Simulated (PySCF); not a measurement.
**CH: changing the method**

Starting from one script, swap the method and compare what comes out for CH.

The runs use PySCF 2.14.0; each script names its method and basis.

2 further runs of the same task are left out: 2 that didn't finish.

## 1. Starting geometry

CH: 2 atoms, charge 0, spin multiplicity 2.

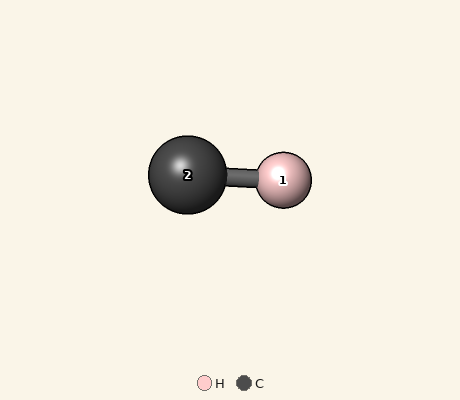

Start geometry, drawn with hydrogen pink, carbon dark grey; atoms are numbered from 1 in the order of the file.

## 2. The run that the others are compared with

input.py reads:

```python
from pyscf import gto, dft

mol = gto.M(
    atom='H 0 0 0; C 0 0 1.03',
    basis='6-311++g**',
    charge=0,
    spin=1,
    verbose=3,
)
mf = dft.ROKS(mol, xc='hcth407')
mf.kernel()
mf.dip_moment()
print('orbital energies (hartree):', mf.mo_energy[..., max(0, mol.nelec[1]-3):mol.nelec[0]+3].round(4))
```

Launch:

```
$ OMP_NUM_THREADS=1 python input.py
```

Log:

```text
converged SCF energy = -38.473979901213
Dipole moment(X, Y, Z, Debye):  0.00000, -0.00000, -1.69519
orbital energies (hartree): [-9.9921e+00 -6.0490e-01 -2.7780e-01 -1.8710e-01 -1.7400e-01 -1.5000e-03
  6.1500e-02]
```

Wall time 0.87 s (1 thread of Intel Xeon Gold 6455B, shared host); peak memory 0.14 GiB.

Base result: E(SCF) = -38.473980 Eh, μ = 1.70 D.

The bond length is a typed value, not an optimised one.

## 3. Stability test (UKS)

Edit 1 changes step after the SCF: none → stability; SCF type: ROKS → UKS.

input.py reads:

```python
from pyscf import gto, dft

mol = gto.M(
    atom='H 0 0 0; C 0 0 1.03',
    basis='6-311++g**',
    charge=0,
    spin=1,
    verbose=3,
)
mf = dft.UKS(mol, xc='hcth407')
mf.kernel()
mf.stability(internal=True, external=True)
mf.dip_moment()
print('orbital energies (hartree):', [e[max(0, n-3):n+3].round(4) for e, n in zip(mf.mo_energy, mol.nelec)])
```

Launch:

```
$ OMP_NUM_THREADS=1 python input.py
```

Log:

```text
WARN: HOMO -0.179632359038317 >= LUMO -0.179632359038315

converged SCF energy = -38.4759078567983  <S^2> = 0.75447242  2S+1 = 2.0044674
<class 'pyscf.dft.uks.UKS'> wavefunction has an internal instability

WARN: QR decomposition removed 1 vectors.

WARN: QR decomposition removed 1 vectors.

<class 'pyscf.dft.uks.UKS'> wavefunction is stable in the real -> complex stability analysis
<class 'pyscf.dft.uks.UKS'> wavefunction has an UHF/UKS -> GHF/GKS instability
Dipole moment(X, Y, Z, Debye): -0.00000, -0.00000, -1.69866
orbital energies (hartree): [array([-0.6275, -0.2917, -0.2237, -0.2003, -0.0079,  0.0576]), array([-9.9868e+00, -5.8230e-01, -2.6310e-01, -1.7340e-01, -1.3290e-01,
       -4.0000e-04])]
```

It took 2.1 s on 1 thread of Intel Xeon Gold 6455B, shared host; peak memory 0.19 GiB.

This run: E(SCF) = -38.475908 Eh (-0.0525 eV from the base), ⟨S²⟩ = 0.754, μ = 1.70 D, internal unstable; real -> complex stable; UHF/UKS -> GHF/GKS unstable.

A lower solution of the same kind exists, so this energy is an upper bound.

## 4. Pbe0

Edit 2 changes functional: hcth407 → pbe0.

Changes to input.py since step 2:

```diff
@@ -9,3 +9,3 @@
 )
-mf = dft.ROKS(mol, xc='hcth407')
+mf = dft.ROKS(mol, xc='pbe0')
 mf.kernel()
```

Launch:

```
$ OMP_NUM_THREADS=1 python input.py
```

Log:

```text
converged SCF energy = -38.4273642878191
Dipole moment(X, Y, Z, Debye):  0.00000, -0.00000, -1.75059
orbital energies (hartree): [-10.3145  -0.6715  -0.3243  -0.1678  -0.1325   0.0106   0.0831]
```

Run time: 0.84 s. Hardware: 1 thread of Intel Xeon Gold 6455B, shared host.

Result: E(SCF) = -38.427364 Eh, μ = 1.75 D.

## 5. B3lyp

Edit 3 changes functional: hcth407 → b3lyp.

Changes to input.py since step 2:

```diff
@@ -9,3 +9,3 @@
 )
-mf = dft.ROKS(mol, xc='hcth407')
+mf = dft.ROKS(mol, xc='b3lyp')
 mf.kernel()
```

Launch:

```
$ OMP_NUM_THREADS=1 python input.py
```

Log:

```text
converged SCF energy = -38.4871619115559
Dipole moment(X, Y, Z, Debye): -0.00000,  0.00000, -1.73959
orbital energies (hartree): [-1.02642e+01 -6.57400e-01 -3.17000e-01 -1.73000e-01 -1.44200e-01
  1.00000e-04  7.24000e-02]
```

Wall time 0.87 s (1 thread of Intel Xeon Gold 6455B, shared host).

This run: E(SCF) = -38.487162 Eh, μ = 1.74 D.

## 6. Wb97m-v

Edit 4 changes functional: hcth407 → wb97m-v.

Changes to input.py since step 2:

```diff
@@ -9,3 +9,3 @@
 )
-mf = dft.ROKS(mol, xc='hcth407')
+mf = dft.ROKS(mol, xc='wb97m-v')
 mf.kernel()
```

Launch:

```
$ OMP_NUM_THREADS=1 python input.py
```

Log:

```text
converged SCF energy = -38.4650713214737
Dipole moment(X, Y, Z, Debye):  0.00000, -0.00000, -1.74832
orbital energies (hartree): [-10.4327  -0.7661  -0.415   -0.1688  -0.0461   0.0238   0.1017]
```

It took 18 s on 1 thread of Intel Xeon Gold 6455B, shared host.

Outcome: E(SCF) = -38.465071 Eh, μ = 1.75 D.

## 7. Comparison

| run | E(SCF) (hartree) | from base (eV) | gap, α spin (eV) | SCF dipole (D) | after the SCF |
| --- | --- | --- | --- | --- | --- |
| base | -38.473980 | 0 | n/a | 1.70 | n/a |
| stability test (UKS) | -38.475908 | -0.0525 | 0.64 | 1.70 | unstable: internal, UHF/UKS -> GHF/GKS |
| pbe0 | -38.427364 | not comparable | n/a | 1.75 | n/a |
| b3lyp | -38.487162 | not comparable | n/a | 1.74 | n/a |
| wb97m-v | -38.465071 | not comparable | n/a | 1.75 | n/a |

Wall time on 1 thread of Intel Xeon Gold 6455B, shared host, start-up included: base 0.87 s; stability test (UKS) 2.1 s; pbe0 0.84 s; b3lyp 0.87 s; wb97m-v 18 s.

In words: A lower total energy from another functional means nothing by itself. The dearest run is “wb97m-v”, at 18 s against 0.87 s.
